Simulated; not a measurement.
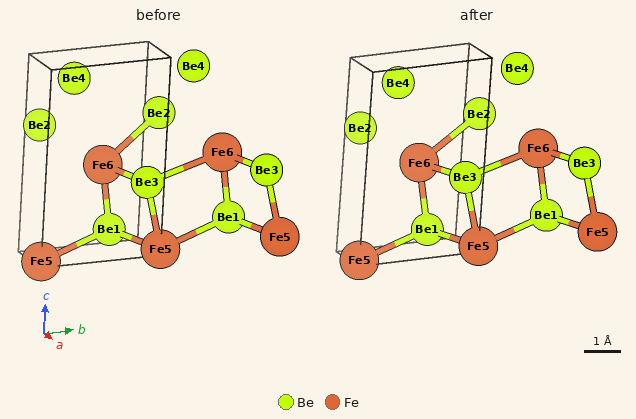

The structure of a crystal of Be2Fe (a generated structure, set up in P1) (coarse preliminary run) before (left) and after (right) a relaxation, at one scale.

Style: ball-and-stick. Shown: the cell of the calculation, reduced to other axes, repeated 1 × 2 × 1 with one cell outlined, slightly off an axis. Lengths and directions refer to the drawn axes.

The calculation used DFT PBE, scalar-relativistic, plane waves, PAW.

Input
```yaml
crystal:
  lattice:
    - [-2.5360158006, 0.0352973921, -2.5969224777]
    - [-2.5119182573, -2.4695407035, 0.0111998488]
    - [-5.0493414977, 2.4838458379, 2.5389349822]
  atoms:
    - { symbol: Be, position: [0.6350745333, 0.6330966143, 0.1227638476] }
    - { symbol: Be, position: [0.0944101721, 0.1230788769, 0.6457315518] }
    - { symbol: Be, position: [0.8819438455, 0.8787184562, 0.3662491382] }
    - { symbol: Be, position: [0.3141455179, 0.4020395425, 0.8894642131] }
    - { symbol: Fe, position: [1.0081855068, 1.0162016714, 0.0270358123], spin: 1.88 }
    - { symbol: Fe, position: [0.5662404245, 0.4468648388, 0.4487554371], spin: 1.88 }
basis:
  ecutwfc: 420
kpoints:
  mp_grid: { grid: [8, 8, 8] }
hamiltonian:
  xc: pbe
scf:
  occupations: { method: gaussian, width: 0.2 }
  lower_state_search: "off"
output:
  forces: true
  stress: true
  eigenvalues: true
  populations: true
magnetization:
  spin_polarized: true
relax:
  adjacent_minimum: "off"
  f_tol: 0.025
  max_steps: 60
  cell: { stress_tol: 0.25 }
```

Launched with:
```bash
dft run input.yaml --threads 1 --pin off --max-ram 2048MiB --backend cpu --events-out ev --progress --plain --runs-dir out
```

Question: What changed between the two?

Answer: The run was cut off at its time limit before the relaxation converged, so the last structure is only a point on the way. Be4 moves most relative to the cell: 0.11 Å along [0 2 −1]. By element the largest moves are Be 0.11 Å, Fe 0.11 Å. Cell: a 3.523 → 3.547 Å (+0.7 %), b 3.616 → 3.621 Å (+0.1 %), c 6.113 → 6.045 Å (−1.1 %), α 74.6° → 72.5°, β 74.3° → 72.5°, γ 61.1° → 60.8°. Volume −1.9 %. Near-neighbour distances that change, for instance: Be4–Fe5 2.012 → 2.084 Å, Be3–Fe6 2.300 → 2.231 Å, Be3–Fe6 (another image) 1.903 → 1.965 Å, Be1–Fe6 1.903 → 1.964 Å. Bond angles that change, for instance: Be2–Fe6–Be3 77.5° → 71.8°, Be2–Fe6–Be3 79.6° → 74.5°, Be1–Fe6–Be2 123.6° → 119.5°. The space group stays P1 (No. 1). The energy falls by 107 meV per atom in 1 geometry step. The largest force component goes from 3 to 1.8 eV/Å. The pressure goes from 7.07 to 5.93 GPa.

The PBE cell relaxation behind this (6 atoms in its input) was stopped at its time limit after 6.7 min of wall time on one thread of Arm Neoverse V1, with a peak memory of 0.91 GiB. The host was shared with other jobs. The program was a development build.
